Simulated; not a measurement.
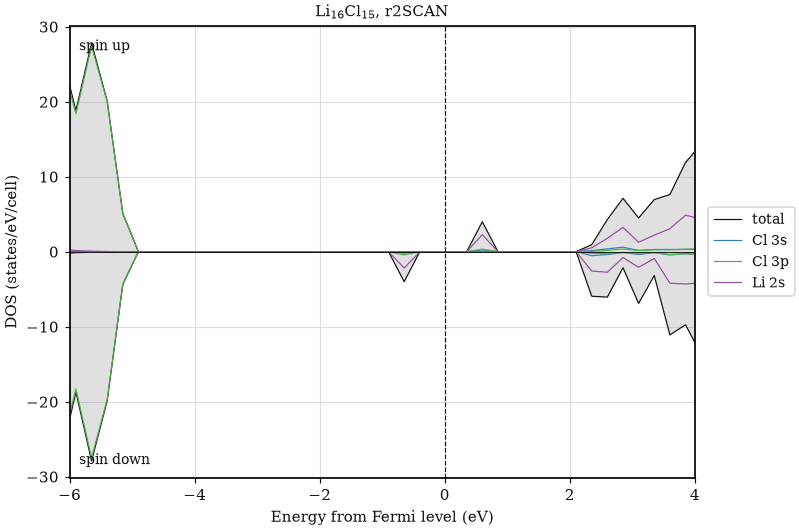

Density of states. Energies are counted from the Fermi level. The partial curves are projected on Löwdin-orthogonalised atomic shells; they sum to less than the total at higher energies, where shells without a projector contribute. Spin-down states are drawn negative.

The input:

```
crystal:
  lattice:
    - [-5.18400099, 5.18400099, 5.18400099]
    - [5.18400099, -5.18400099, 5.18400099]
    - [5.18400099, 5.18400099, -5.18400099]
  atoms:
    - { symbol: Li, position: [0.0, 0.0, 0.0], spin: 0.1667 }
    - { symbol: Li, position: [0.0, 0.25, 0.75], spin: 0.1667 }
    - { symbol: Li, position: [0.0, 0.5, 0.5] }
    - { symbol: Li, position: [0.0, 0.75, 0.25] }
    - { symbol: Li, position: [0.25, 0.0, 0.75], spin: 0.1667 }
    - { symbol: Li, position: [0.25, 0.25, 0.5] }
    - { symbol: Li, position: [0.25, 0.5, 0.25], spin: 0.1667 }
    - { symbol: Li, position: [0.25, 0.75, 0.0] }
    - { symbol: Li, position: [0.5, 0.0, 0.5] }
    - { symbol: Li, position: [0.5, 0.25, 0.25], spin: 0.1667 }
    - { symbol: Li, position: [0.5, 0.5, 0.0], spin: 0.1667 }
    - { symbol: Li, position: [0.5, 0.75, 0.75] }
    - { symbol: Li, position: [0.75, 0.0, 0.25] }
    - { symbol: Li, position: [0.75, 0.25, 0.0] }
    - { symbol: Li, position: [0.75, 0.5, 0.75] }
    - { symbol: Li, position: [0.75, 0.75, 0.5] }
    - { symbol: Cl, position: [0.5, 0.5, 0.5] }
    - { symbol: Cl, position: [0.5, 0.75, 0.25] }
    - { symbol: Cl, position: [0.5, 0.0, 0.0] }
    - { symbol: Cl, position: [0.5, 0.25, 0.75] }
    - { symbol: Cl, position: [0.75, 0.5, 0.25] }
    - { symbol: Cl, position: [0.75, 0.75, 0.0] }
    - { symbol: Cl, position: [0.75, 0.0, 0.75] }
    - { symbol: Cl, position: [0.75, 0.25, 0.5] }
    - { symbol: Cl, position: [0.0, 0.5, 0.0] }
    - { symbol: Cl, position: [0.0, 0.75, 0.75] }
    - { symbol: Cl, position: [0.0, 0.0, 0.5] }
    - { symbol: Cl, position: [0.0, 0.25, 0.25] }
    - { symbol: Cl, position: [0.25, 0.5, 0.75] }
    - { symbol: Cl, position: [0.25, 0.75, 0.5] }
    - { symbol: Cl, position: [0.25, 0.0, 0.25] }
kpoints:
  mp_grid: { grid: [3, 3, 3], shift: [0.5, 0.5, 0.5] }
magnetization:
  spin_polarized: true
scf:
  occupations: { method: fermi_dirac }
  lower_state_search: "off"
  max_iter: 200
hamiltonian:
  pseudopotentials: { kind: paw }
  xc: r2scan
basis:
  ecutwfc: 500
  fft_grid_basis: typed
output:
  forces: true
  stress: true
  eigenvalues: true
  bader: true
  populations: true
  elf: true
  write_potential: true
  volumetric_format: npy
  dos:
    e_range: [-12, 8]
    de: 0.05
    projected: { site_lists: { Cl: [Cl], Li: [Li] } }
checkpoint:
  read: saved_state
```

Q: Is the cell magnetic? Give the net moment.

A: The two spin channels differ: the cell has a net moment of 1.0 μB, with spin down in the majority.

The run behind this (31 atoms in its input) took 76 s on 4 threads (processor not recorded). The program was a development build.
